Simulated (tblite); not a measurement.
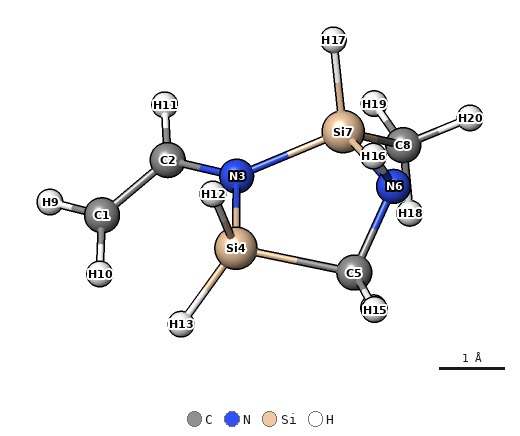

*The starting structure (ball-and-stick view, seen at a tilt; atoms are numbered from 1 in the order of the input).*

# C$_{4}$H$_{12}$N$_{2}$Si$_{2}$: geometry relaxation

System: C$_{4}$H$_{12}$N$_{2}$Si$_{2}$.
Method: GFN2-xTB geometry optimisation, gas phase (tblite 0.8.0).

It belongs to a series of runs on one base structure; here: H on N replaced by vinyl.

**The input**
```
{"job": {"kind": "relax", "xc": "GFN2-xTB", "basis": "xTB"}, "charge": 0, "multiplicity": 1}
C     -2.654200    -1.365200     0.194400
C     -1.406300    -1.502800    -0.248200
N     -0.560000    -0.393400    -0.346600
Si    -1.068300     1.360700    -0.420500
C      0.502800     2.069500     0.306800
N      1.549900     1.449100    -0.510600
Si     1.221900    -0.318100    -0.469000
C      2.118300    -1.177000     0.896600
H     -3.285100    -2.238800     0.276000
H     -3.056200    -0.373400     0.469600
H     -1.097800    -2.512500    -0.484900
H     -1.174400     1.672600    -1.837600
H     -2.267000     1.630500     0.376800
H      0.647200     1.732000     1.364900
H      0.528400     3.174700     0.251100
H      1.368500     1.779400    -1.479500
H      1.566500    -0.879000    -1.787700
H      1.855500    -0.806400     1.906600
H      1.983300    -2.282700     0.803800
H      3.221700    -1.008600     0.735200
```

The first line tells a small driver script what to run in tblite; the rest is the geometry in Å.

Run on 1 CPU thread, shared host.

Run as:
```bash
OMP_NUM_THREADS=1 python <driver script> task.json out
```

**Output**
```
step      E/eV     max force
  0    -652.64151    2.004
  1    -652.85431    1.077
  2    -652.94920    0.920
  3    -653.00950    0.756
  4    -653.06240    0.728
  5    -653.09134    0.467
  6    -653.11475    0.434
  7    -653.14471    0.410
  8    -653.16245    0.296
  9    -653.17766    0.310
 10    -653.19150    0.320
 11    -653.20789    0.308
 12    -653.22522    0.354
 13    -653.24190    0.284
 14    -653.25713    0.305
 15    -653.27168    0.261
 16    -653.28589    0.307
 17    -653.29860    0.256
 18    -653.30888    0.230
 19    -653.31814    0.196
 20    -653.32690    0.247
 21    -653.33560    0.257
 22    -653.34490    0.263
 23    -653.35323    0.392
 24    -653.36278    0.311
 25    -653.37151    0.277
 26    -653.37867    0.201
 27    -653.38749    0.258
 28    -653.39671    0.265
 29    -653.40581    0.213
 30    -653.41561    0.305
 31    -653.42175    0.579
 32    -653.43688    0.342
 33    -653.44979    0.287
 34    -653.48266    1.092
 35    -653.49804    0.420
 36    -653.51925    0.322
 37    -653.53629    0.766
 38    -653.54999    0.510
 39    -653.55823    0.169
 40    -653.56715    0.299
 41    -653.57486    0.353
 42    -653.58490    0.222
 43    -653.59084    0.189
 44    -653.59902    0.171
 45    -653.60480    0.166
 46    -653.60937    0.176
 47    -653.61314    0.168
 48    -653.61677    0.142
 49    -653.61980    0.114
 50    -653.62227    0.092
 51    -653.62420    0.102
 52    -653.62721    0.099
 53    -653.63041    0.133
 54    -653.63310    0.142
 55    -653.63491    0.113
 56    -653.63641    0.089
 57    -653.63790    0.098
 58    -653.63946    0.093
 59    -653.64081    0.081
 60    -653.64186    0.085
 61    -653.64285    0.083
 62    -653.64404    0.114
 63    -653.64543    0.136
 64    -653.64675    0.092
 65    -653.64772    0.075
 66    -653.64846    0.097
 67    -653.64932    0.104
 68    -653.65057    0.106
 69    -653.65207    0.110
 70    -653.65382    0.107
 71    -653.65578    0.129
 72    -653.65786    0.103
 73    -653.65981    0.090
 74    -653.66157    0.125
 75    -653.66370    0.156
 76    -653.66650    0.172
 77    -653.66892    0.234
 78    -653.67188    0.155
 79    -653.67444    0.114
 80    -653.67610    0.101
 81    -653.67709    0.081
 82    -653.67814    0.063
 83    -653.67877    0.056
 84    -653.67933    0.051
 85    -653.67993    0.070
 86    -653.68078    0.089
 87    -653.68169    0.066
 88    -653.68233    0.050
 89    -653.68276    0.052
 90    -653.68319    0.054
 91    -653.68376    0.058
 92    -653.68432    0.039
 93    -653.68463    0.031
 94    -653.68474    0.022
 95    -653.68482    0.018
 96    -653.68491    0.022
 97    -653.68499    0.021
 98    -653.68506    0.022
 99    -653.68511    0.022
100    -653.68518    0.019
101    -653.68526    0.021
102    -653.68535    0.018
103    -653.68541    0.017
104    -653.68545    0.013
105    -653.68549    0.012
106    -653.68554    0.014
107    -653.68561    0.020
108    -653.68569    0.018
109    -653.68576    0.016
110    -653.68581    0.017
111    -653.68584    0.016
112    -653.68587    0.014
113    -653.68591    0.015
114    -653.68599    0.023
115    -653.68607    0.023
116    -653.68613    0.017
117    -653.68617    0.019
118    -653.68621    0.019
119    -653.68626    0.020
120    -653.68632    0.026
121    -653.68638    0.023
122    -653.68644    0.021
123    -653.68650    0.019
124    -653.68656    0.022
125    -653.68663    0.026
126    -653.68669    0.019
127    -653.68674    0.015
128    -653.68678    0.013
129    -653.68681    0.014
130    -653.68684    0.013
131    -653.68686    0.014
132    -653.68690    0.017
133    -653.68695    0.018
134    -653.68698    0.017
135    -653.68700    0.011
136    -653.68702    0.010
```

**Trajectory as extended XYZ (Å, eV, eV/Å), 5 of the 137 frames kept, from step=0 to step=136**
```
20
Properties=species:S:1:pos:R:3:forces:R:3 step=0 energy=-652.64151
C    -2.6542   -1.3652    0.1944   -0.2950   0.3660   0.0740
C    -1.4063   -1.5028   -0.2482   -0.4090   1.0870   0.4700
N    -0.5600   -0.3934   -0.3466    0.4800   0.9400  -0.2210
Si   -1.0683    1.3607   -0.4205   -0.8450  -1.7560   0.4680
C     0.5028    2.0695    0.3068   -0.0300   0.3110   0.6390
N     1.5499    1.4491   -0.5106   -0.4880  -0.8000  -0.7150
Si    1.2219   -0.3181   -0.4690   -0.7810   0.5610  -1.1710
C     2.1183   -1.1770    0.8966    1.4850  -0.7520   0.6820
H    -3.2851   -2.2388    0.2760   -0.0540   0.3000   0.0200
H    -3.0562   -0.3734    0.4696    0.1940  -1.0740  -0.2150
H    -1.0978   -2.5125   -0.4849    0.6920   0.3400  -0.1400
H    -1.1744    1.6726   -1.8376   -0.1100   0.1580  -0.1520
H    -2.2670    1.6305    0.3768    0.1300   0.1070  -0.1170
H     0.6472    1.7320    1.3649   -0.0320   0.5340  -0.7750
H     0.5284    3.1747    0.2511    0.3440  -0.5100   0.1610
H     1.3685    1.7794   -1.4795    0.5920  -0.2380   0.8140
H     1.5665   -0.8790   -1.7877    0.0740   0.0570   0.0560
H     1.8555   -0.8064    1.9066    0.1970  -0.5130  -0.6270
H     1.9833   -2.2827    0.8038   -0.0530   1.0060   0.3940
H     3.2217   -1.0086    0.7352   -1.0920  -0.1230   0.3550
20
Properties=species:S:1:pos:R:3:forces:R:3 step=34 energy=-653.48266
C    -2.6023   -1.5355    0.0229    0.0550  -0.0110   0.0130
C    -1.2981   -1.4028   -0.2010   -0.1560  -0.0980   0.1640
N    -0.5895   -0.2278   -0.3206    0.1270  -0.3160   0.0870
Si   -1.1827    1.3893   -0.1647   -0.1960  -0.0660  -0.0730
C     0.4986    2.2411    0.0268    0.1480   0.2460   0.1470
N     1.5091    1.3185   -0.4490    0.7470   0.6320  -0.4850
Si    1.1507   -0.3395   -0.5534   -0.1050  -0.0640  -0.1970
C     1.9733   -1.3031    0.8495   -0.1490   0.0000  -0.0950
H    -3.0076   -2.5231    0.1705   -0.0910   0.1060  -0.1160
H    -3.2901   -0.7020    0.0886    0.2650  -0.1320   0.0060
H    -0.6800   -2.3045   -0.2719   -0.2120   0.3490   0.0220
H    -1.7778    1.7958   -1.4436   -0.1750   0.0180   0.0720
H    -1.9919    1.6172    1.0348   -0.0540  -0.0500  -0.0830
H     0.6937    2.4526    1.0935   -0.0050   0.1710  -0.2640
H     0.5538    3.1905   -0.5214   -0.0160  -0.2060   0.1790
H     2.3124    1.7573   -0.9059   -0.5180  -0.3770   0.4490
H     1.3464   -0.9469   -1.8688    0.1130  -0.0310  -0.1450
H     1.6217   -0.8962    1.7897    0.1510  -0.0110   0.2160
H     1.7028   -2.3508    0.8262    0.0800  -0.1170   0.0060
H     3.0524   -1.2192    0.7947   -0.0080  -0.0430   0.0960
20
Properties=species:S:1:pos:R:3:forces:R:3 step=68 energy=-653.65057
C    -2.6145   -1.4608   -0.0444   -0.0140  -0.0150   0.0040
C    -1.2983   -1.4029   -0.1932   -0.0220   0.0140   0.0310
N    -0.5467   -0.2532   -0.2581    0.0240   0.0020   0.0280
Si   -1.2020    1.3402   -0.0827   -0.0240   0.0030   0.0080
C     0.4456    2.2948   -0.1440   -0.0320   0.0890   0.0090
N     1.5023    1.3497   -0.4279    0.0580   0.0490   0.0540
Si    1.1897   -0.3272   -0.4966    0.0620  -0.0080   0.0010
C     2.0161   -1.3795    0.8509    0.0130  -0.0120   0.0280
H    -3.1249   -2.4040    0.0130   -0.0090  -0.0140  -0.0200
H    -3.2131   -0.5701    0.0253    0.0010  -0.0160   0.0090
H    -0.7169   -2.3132   -0.2649   -0.0250  -0.0130  -0.0200
H    -2.1083    1.6723   -1.1884    0.0440   0.0280  -0.0040
H    -1.8608    1.5297    1.2155   -0.0030  -0.0120   0.0050
H     0.6338    2.8058    0.8099   -0.0030  -0.0390  -0.0610
H     0.4240    3.0788   -0.9079    0.0020  -0.0250  -0.0220
H     2.4246    1.7529   -0.4673   -0.0620  -0.0860   0.0010
H     1.4719   -0.8984   -1.8236   -0.0180   0.0260  -0.0420
H     1.7434   -1.0461    1.8489    0.0150  -0.0040  -0.0020
H     1.7311   -2.4242    0.7649    0.0030   0.0220  -0.0060
H     3.0977   -1.3340    0.7676   -0.0110   0.0110  -0.0010
20
Properties=species:S:1:pos:R:3:forces:R:3 step=102 energy=-653.68535
C    -2.6415   -1.4582   -0.0798    0.0000   0.0020   0.0080
C    -1.3224   -1.3956   -0.2024   -0.0020   0.0020   0.0010
N    -0.5601   -0.2492   -0.1955   -0.0090  -0.0010  -0.0020
Si   -1.2089    1.3489   -0.0151    0.0130   0.0010  -0.0130
C     0.4276    2.2991   -0.2373   -0.0110   0.0120  -0.0040
N     1.5016    1.3390   -0.0904    0.0120  -0.0050   0.0030
Si    1.1812   -0.3089   -0.4174   -0.0090  -0.0020  -0.0060
C     2.0721   -1.4144    0.8325   -0.0010  -0.0060   0.0090
H    -3.1552   -2.4022   -0.0968    0.0130   0.0130  -0.0010
H    -3.2407   -0.5732    0.0413    0.0080  -0.0080   0.0040
H    -0.7483   -2.3056   -0.3262    0.0000   0.0080   0.0050
H    -2.1605    1.6928   -1.0769    0.0040  -0.0070  -0.0020
H    -1.7826    1.5495    1.3199   -0.0090  -0.0050  -0.0010
H     0.5431    3.0891    0.5085   -0.0010   0.0030   0.0090
H     0.4651    2.7889   -1.2175   -0.0050  -0.0020  -0.0050
H     2.4223    1.7287   -0.2120    0.0000   0.0020   0.0030
H     1.4211   -0.7823   -1.7965    0.0020   0.0060  -0.0050
H     1.8484   -1.1286    1.8554   -0.0040  -0.0060   0.0080
H     1.7860   -2.4527    0.7055   -0.0010  -0.0060  -0.0010
H     3.1467   -1.3547    0.6978   -0.0010  -0.0010  -0.0090
20
Properties=species:S:1:pos:R:3:forces:R:3 step=136 energy=-653.68702
C    -2.6273   -1.4618   -0.0341    0.0000   0.0010  -0.0020
C    -1.3114   -1.3938   -0.1821    0.0000   0.0020   0.0010
N    -0.5566   -0.2432   -0.2029    0.0020  -0.0010   0.0060
Si   -1.2143    1.3544   -0.0575    0.0080  -0.0040  -0.0050
C     0.4264    2.3080   -0.2284   -0.0010  -0.0030  -0.0030
N     1.4989    1.3474   -0.0662   -0.0020  -0.0050   0.0010
Si    1.1848   -0.2963   -0.4208    0.0000   0.0010  -0.0020
C     2.0607   -1.4345    0.8104   -0.0040   0.0000   0.0020
H    -3.1353   -2.4087   -0.0320    0.0010   0.0040   0.0050
H    -3.2281   -0.5784    0.0883   -0.0020  -0.0040  -0.0060
H    -0.7333   -2.3015   -0.3021   -0.0030   0.0010  -0.0010
H    -2.1271    1.6749   -1.1598   -0.0040   0.0020   0.0000
H    -1.8385    1.5689    1.2521   -0.0040  -0.0020   0.0030
H     0.5222    3.0904    0.5283    0.0040  -0.0010   0.0020
H     0.4853    2.8070   -1.2027    0.0030   0.0020  -0.0020
H     2.4216    1.7391   -0.1632   -0.0020   0.0040   0.0010
H     1.4336   -0.7403   -1.8089    0.0010   0.0020   0.0030
H     1.8344   -1.1696    1.8385    0.0050  -0.0010   0.0010
H     1.7626   -2.4664    0.6595    0.0040  -0.0010  -0.0020
H     3.1363   -1.3848    0.6804   -0.0060   0.0030  -0.0010
```

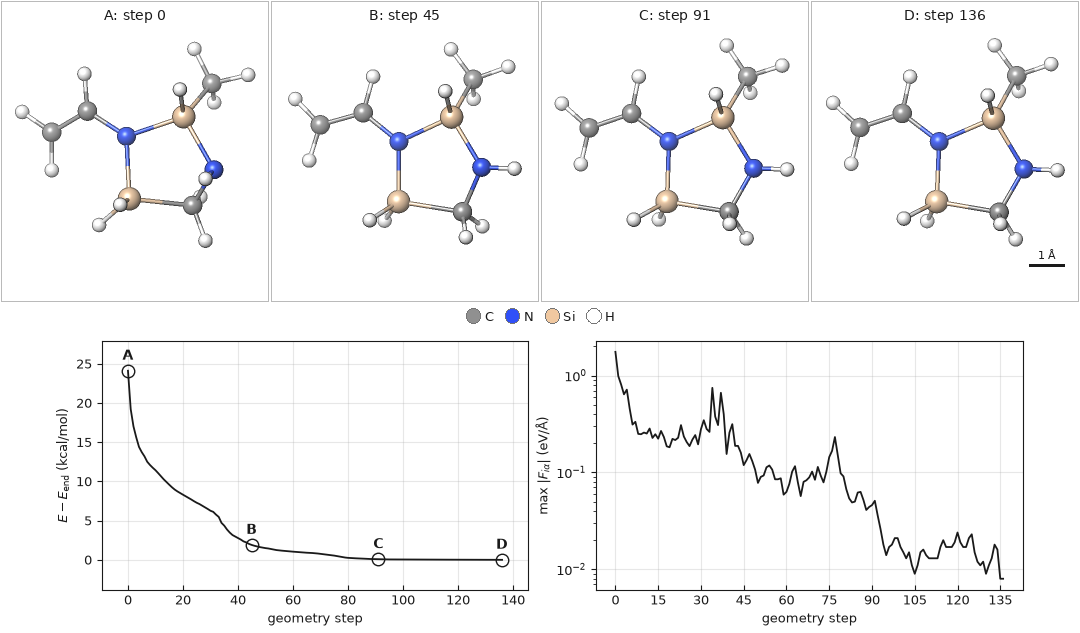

*Frames of the relaxation (ball-and-stick view, seen at a tilt) above the curves, on which the letters mark them (steps are counted from 0).*

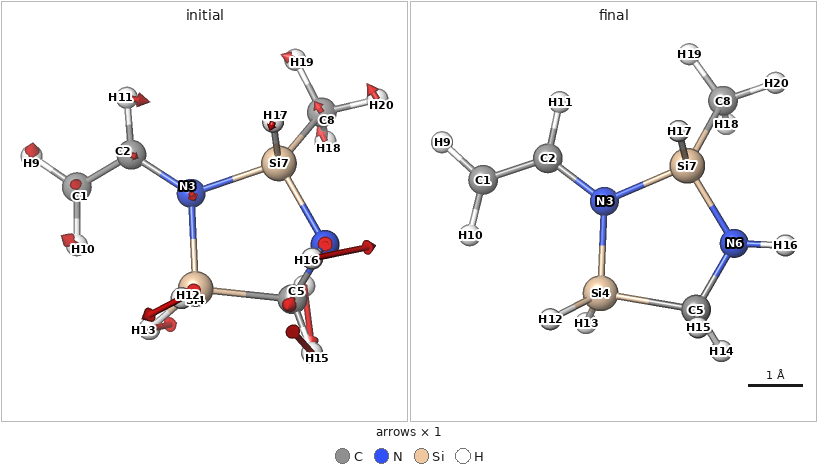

*Before (left) and after (right) the relaxation, at one scale (ball-and-stick view, seen at a tilt). The red arrows give the displacements, at true length.*

After 136 geometry steps the energy has fallen by 24.1 kcal/mol. The largest force component goes from 1.8 to 0.008 eV/Å. The largest move after the best rigid fit is that of H16, 1.70 Å. Largest moves by element: H 1.70 Å, C 0.59 Å, N 0.47 Å, Si 0.39 Å. Among the contacts that change: N3–Si4 1.828 → 1.734 Å, N6–Si7 1.798 → 1.711 Å, Si7–C8 1.846 → 1.892 Å, C8–H20 1.128 → 1.085 Å. Among the angles that change: Si7–N6–H16 107.6° → 121.5°, C5–N6–Si7 105.8° → 118.6°, Si4–N3–Si7 103.5° → 114.5°. (Atoms are counted from 1 in the order of the input.)

**Results in brief**

- outcome: converged
- total energy: −653.6870 eV
- wall time: 2.2 s
- peak memory: 0.18 GiB

Hardware: one thread of Arm Neoverse N1. The machine was shared with other jobs.
